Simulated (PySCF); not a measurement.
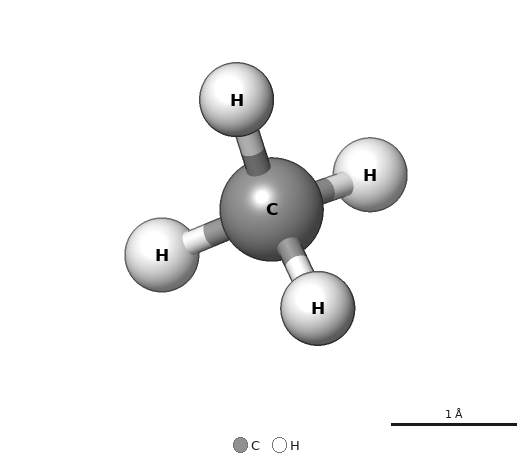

Computed geometry: PBE0-D3(BJ)/def2-SVP optimisation. No frequency run is at hand to confirm it as a minimum.

**What is the molecular formula?**

CH₄, 5 atoms: 1 carbon and 4 hydrogen.

**Give the symmetry (Schoenflies symbol).**

Td.

The PBE0-D3(BJ)/def2-SVP geometry optimisation behind this (5 atoms in its input) took 0.9 s on one thread (processor not recorded).
